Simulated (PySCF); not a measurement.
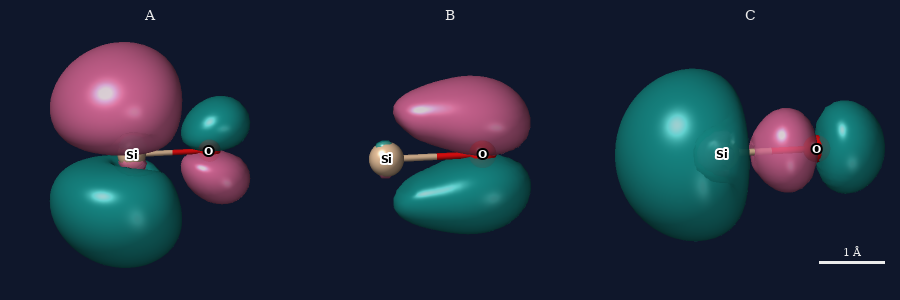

The picture shows: SiO (charge +1, doublet). Three frontier α-spin orbitals, each drawn at the value that holds 80 % of its norm (teal and pink are the two phases), in no order; of a degenerate pair one member is drawn.

Computed with PySCF 2.14.0, PBE0/pcseg-2, non-relativistic, at a bond length of 1.518 Å.

> Name the orbitals and rank them from lowest to highest energy.

Orbital C: σ, occupied in this spin, −18.28 eV; mainly on Si (70 %).
Orbital B: π, occupied in this spin, −18.21 eV; mainly on O (85 %).
Orbital A: π, empty in this spin, −9.87 eV; mainly on Si (90 %).
